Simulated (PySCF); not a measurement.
## C6H11N2 (charge +1): excited-state calculation

System: C6H11N2, charge +1, SMILES CCc1c[n+](C)c[nH]1.
Method: TDDFT LC-wPBE/6-31G*, vertical, gas phase, core orbitals frozen in the response (PySCF 2.14.0).

The geometry comes from this level: GFN2-xTB. It belongs to a series of runs on one base structure; here: LC-wPBE/6-31G*; 6 states; aux def2-universal-jkfit.

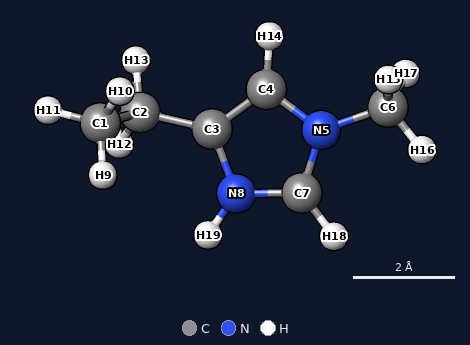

**Figure 1.** The structure (ball-and-stick view, seen at a tilt; atoms are numbered from 1 in the order of the input).

The input
```
{"job": {"kind": "uv", "xc": "LC-wPBE", "basis": "6-31G*", "nstates": 6, "ntriplets": 0, "tda": false, "scf": {"aux": "def2-universal-jkfit"}}, "charge": 1, "multiplicity": 1}
C     -2.780136     0.476171    -0.078359
C     -1.915686    -0.789776    -0.031326
C     -0.481719    -0.444465     0.128734
C      0.524249    -0.315668    -0.788347
N      1.651879     0.078540    -0.127603
C      2.927690     0.317410    -0.745626
C      1.361226     0.193777     1.159153
N      0.075370    -0.116070     1.334563
H     -2.689496     1.052088     0.839192
H     -2.489494     1.105988    -0.914660
H     -3.822099     0.199395    -0.203789
H     -2.236078    -1.418576     0.801109
H     -2.046445    -1.351680    -0.955610
H      0.510406    -0.483125    -1.845699
H      2.835004     1.094510    -1.504936
H      3.650159     0.634270     0.002939
H      3.286581    -0.593411    -1.226679
H      2.046358     0.483450     1.932270
H     -0.417573    -0.113579     2.217213
```

The first line tells a small driver script what to run in PySCF; the rest is the geometry in Å.

Run on 1 CPU thread, shared host.

Launched with:
```bash
OMP_NUM_THREADS=1 python <driver script> task.json out
```

What the program printed
```
final grid: 148328 points
cycle   1  E = -344.2643448228  dE =  2.269e+00  |g| = 4.110e-01  |ddm| = 4.051e+00
cycle   2  E = -344.3057870548  dE = -4.144e-02  |g| = 2.542e-01  |ddm| = 8.761e-01
cycle   3  E = -344.3200811610  dE = -1.429e-02  |g| = 6.268e-02  |ddm| = 2.530e-01
cycle   4  E = -344.3209802807  dE = -8.991e-04  |g| = 2.221e-02  |ddm| = 8.819e-02
cycle   5  E = -344.3210915314  dE = -1.113e-04  |g| = 5.559e-03  |ddm| = 2.367e-02
cycle   6  E = -344.3210984486  dE = -6.917e-06  |g| = 2.092e-03  |ddm| = 6.578e-03
cycle   7  E = -344.3210996984  dE = -1.250e-06  |g| = 5.401e-04  |ddm| = 2.563e-03
cycle   8  E = -344.3210998387  dE = -1.403e-07  |g| = 1.556e-04  |ddm| = 8.896e-04
cycle   9  E = -344.3210998603  dE = -2.154e-08  |g| = 8.339e-05  |ddm| = 3.972e-04
cycle  10  E = -344.3210998644  dE = -4.093e-09  |g| = 1.938e-05  |ddm| = 1.828e-04
cycle  11  E = -344.3210998647  dE = -3.492e-10  |g| = 1.087e-05  |ddm| = 5.633e-05
converged SCF energy = -344.3210998647

Static polarisability (au): isotropic 66.562, principal 44.727 68.214 86.744

Singlet excitations
state   eV       nm        f      main configurations
  1   6.4885    191.1   0.15882   H->L 0.96
  2   7.5612    164.0   0.09158   H->L+1 0.74, H-1->L 0.19
  3   8.7178    142.2   0.67030   H-1->L 0.55, H->L+1 0.23, H-2->L 0.15
  4   9.3035    133.3   0.00184   H->L+2 0.93
  5   9.5541    129.8   0.08940   H-1->L+1 0.82
  6   9.7204    127.6   0.05034   H-2->L+1 0.45, H-2->L 0.27
```

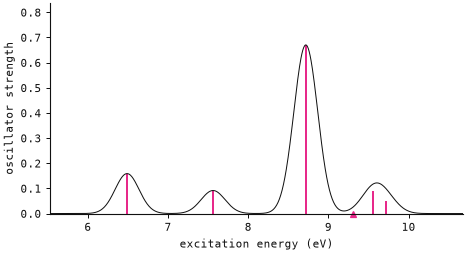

**Figure 2.** Computed excitations as sticks (degenerate states added up, dark ones marked on the axis), with a Gaussian envelope of 0.35 eV full width at half maximum, scaled to the tallest. Of the 6 states the lowest lies at 6.49 eV (f = 0.159); the strongest line is at 8.72 eV, or 142 nm (f = 0.670).

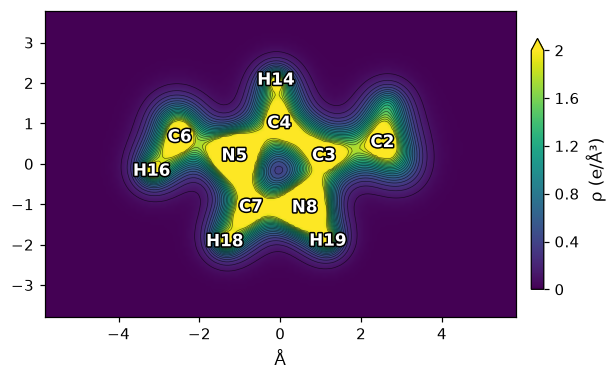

**Figure 3.** Electron density on the plane of atoms C4, C3 and N8. C–N (1.32 Å): ρ at the midpoint is about 2.5 e/Å³. N–H (1.01 Å): ρ is about 2.9 e/Å³ halfway, with its minimum of 2.2 e/Å³ about 0.8 Å from N. C–N (1.37 Å): ρ at the midpoint is about 2.3 e/Å³, with its minimum of 2.1 e/Å³ about 0.5 Å from C. C–N (1.44 Å): ρ is about 2 e/Å³ halfway, with its minimum of 1.7 e/Å³ about 0.5 Å from C.

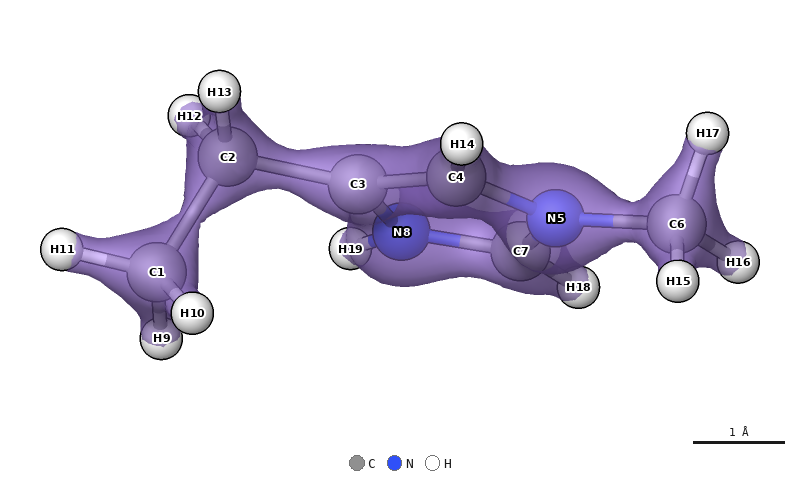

**Figure 4.** Isosurface of the electron density at 1.5 e/Å³ (purple), seen from the side. At this value the surface is in one piece. On the grid the lowest density along these lines, outside the cores, is 2.3 e/Å³ (C–N, 1.32 Å), 2.2 e/Å³ (C–C, 1.37 Å), 2.2 e/Å³ (N–H, 1.01 Å) and 2.1 e/Å³ (C–N, 1.37 Å).

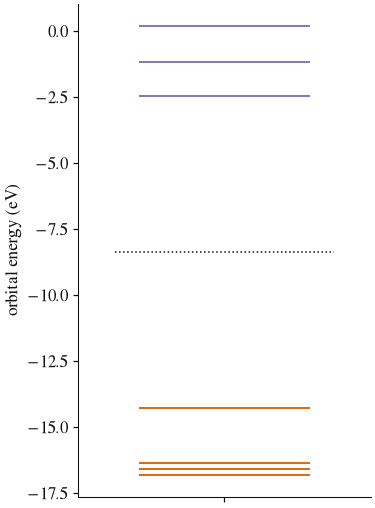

**Figure 5.** Orbital energies near the frontier; the dotted line parts filled from empty levels, and levels within 0.02 eV of each other stand side by side. Highest filled −14.30 eV, lowest empty −2.47 eV, 11.83 eV apart.

Summary

- outcome: converged
- total energy: −344.321100 hartree
- HOMO: −14.30 eV
- LUMO: −2.47 eV
- mean polarisability: 66.56 a.u.
- lowest excitation: 6.49 eV
- wall time: 32 s
- peak memory: 0.67 GiB

Settings chosen away from the usual ones: LC-wPBE/6-31G*; 6 states; aux def2-universal-jkfit.

Hardware: one thread of Intel Xeon Platinum 8488C. The machine was shared with other jobs.
